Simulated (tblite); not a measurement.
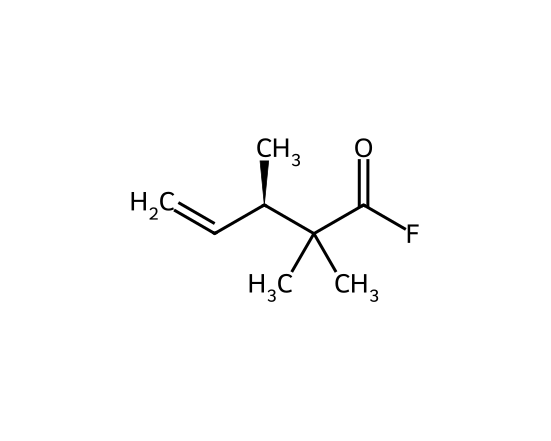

Figure made from data computed with tblite.

> Give its SMILES.

C=C[C@@H](C)C(C)(C)C(=O)F

> Give the formula, hydrogens included.

C8H13FO.

> An optimisation with GFN2-xTB gave a structure of which point group?

C1.

The GFN2-xTB harmonic vibrations run behind this (23 atoms in its input) took 1.1 s on one thread of Intel Xeon Platinum 8488C, with a peak memory of 0.18 GiB. The host was shared with other jobs.
